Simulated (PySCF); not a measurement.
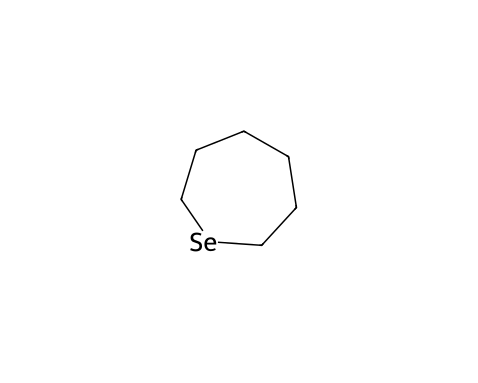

> Transcribe the drawing into SMILES.

C1CCC[Se]CC1

> Give the formula, hydrogens included.

C6H12Se.

More results for the same structure follow; atom numbers are the same in all pictures, views and colours differ. The computed structure is the end point of a GFN2-xTB optimisation. No frequency run is at hand to confirm it as a minimum.

Shape

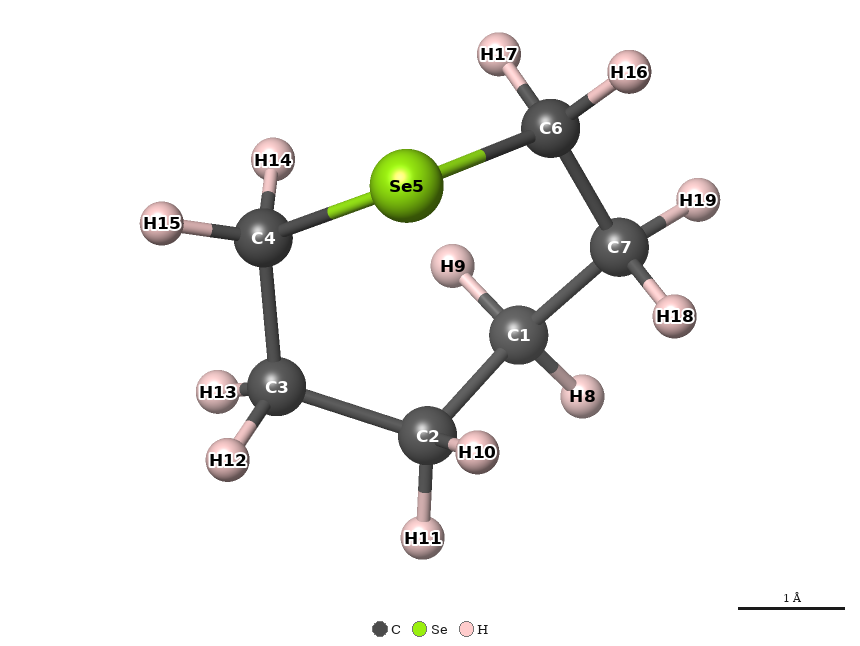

Atoms carry their numbers in the input. No frequency run is at hand to confirm it as a minimum.

Which atoms are bonded, and how long are the bonds? Leave out bonds to hydrogen.

```json
{"bond": "C1–C2", "length (Å)": "1.534", "order": "single"}
{"bond": "C1–C7", "length (Å)": "1.531", "order": "single"}
{"bond": "C2–C3", "length (Å)": "1.529", "order": "single"}
{"bond": "C3–C4", "length (Å)": "1.523", "order": "single"}
{"bond": "C4–Se5", "length (Å)": "1.969", "order": "single"}
{"bond": "Se5–C6", "length (Å)": "1.972", "order": "single"}
{"bond": "C6–C7", "length (Å)": "1.519", "order": "single"}
```

Electronic properties

No frequency run is at hand to confirm it as a minimum. Properties computed with PBE0/pcSseg-1, gas phase (PySCF 2.14.0).

Predict the main results.

- dipole moment: 1.72 D
- HOMO energy (Kohn–Sham orbital): −5.94 eV
- LUMO energy (Kohn–Sham orbital): 0.66 eV
- HOMO–LUMO gap: 6.60 eV

Charges

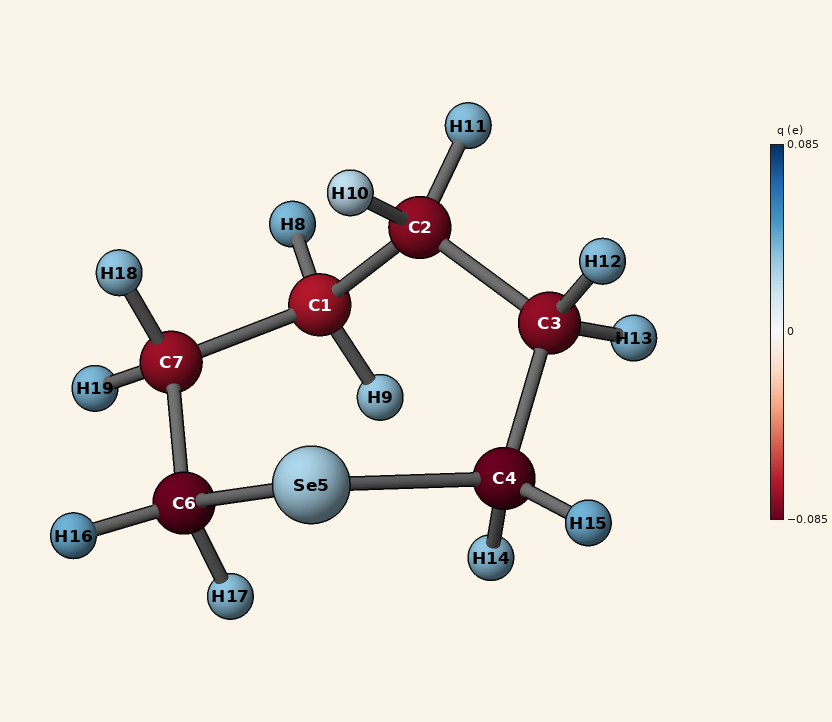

Atoms are coloured by their Hirshfeld charges. No frequency run is at hand to confirm it as a minimum. Level of theory: PBE0/pcSseg-1, gas phase (PySCF 2.14.0).

> Which atom carries the highest charge (most positive or least negative)?

H8, H11, H12, H13, H14, H15, H16, H17, H18, H19 (0.04 e).

> And the lowest?

C2, C3, C4, C6 (−0.08 e).

Give the Hirshfeld charges atom by atom.

| atom | value (e) |
| --- | --- |
| C1 | −0.07 |
| C2 | −0.08 |
| C3 | −0.08 |
| C4 | −0.08 |
| Se5 | 0.03 |
| C6 | −0.08 |
| C7 | −0.07 |
| H8 | 0.04 |
| H9 | 0.03 |
| H10 | 0.02 |
| H11 | 0.04 |
| H12 | 0.04 |
| H13 | 0.04 |
| H14 | 0.04 |
| H15 | 0.04 |
| H16 | 0.04 |
| H17 | 0.04 |
| H18 | 0.04 |
| H19 | 0.04 |

NMR shielding

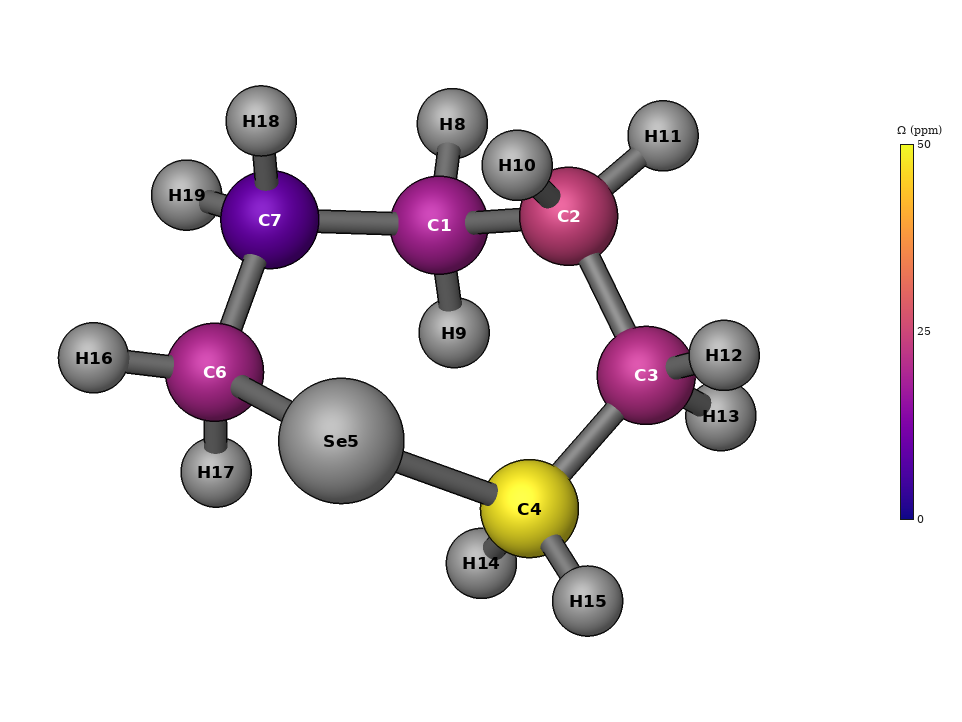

The C atoms are coloured by the span of their shielding tensor. No frequency run is at hand to confirm it as a minimum. Method: GIAO PBE0/pcSseg-1 NMR shielding, non-relativistic, gas phase (PySCF 2.14.0). Principal shieldings σ11 ≤ σ22 ≤ σ33, span Ω = σ33 − σ11, skew κ = 3(σiso − σ22)/Ω.

> Which C atom has the most anisotropic shielding?

C4, with a span of 48 ppm.

Give the shielding tensors of the C atoms.

```tsv
atom	σ11	σ22	σ33	σiso	Ω	κ
C1	147.4	160.1	166.2	157.9	18.8	−0.36
C2	146.8	152.1	171.1	156.7	24.3	0.56
C3	142.0	157.9	163.4	154.5	21.4	−0.48
C4	126.3	144.3	174.2	148.3	47.9	0.25
C6	138.0	139.2	158.0	145.1	19.9	0.89
C7	145.0	147.1	154.5	148.9	9.5	0.56
```

Shieldings and span in ppm.

The geometry is semi-empirical. Around Se such bond lengths and angles can be off by a tenth of an ångström or more and by several degrees, and values that hang on the shape move with them.

The PBE0/pcSseg-1 NMR shielding run behind this (19 atoms in its input) needed 32 s of wall time on one thread (processor not recorded).
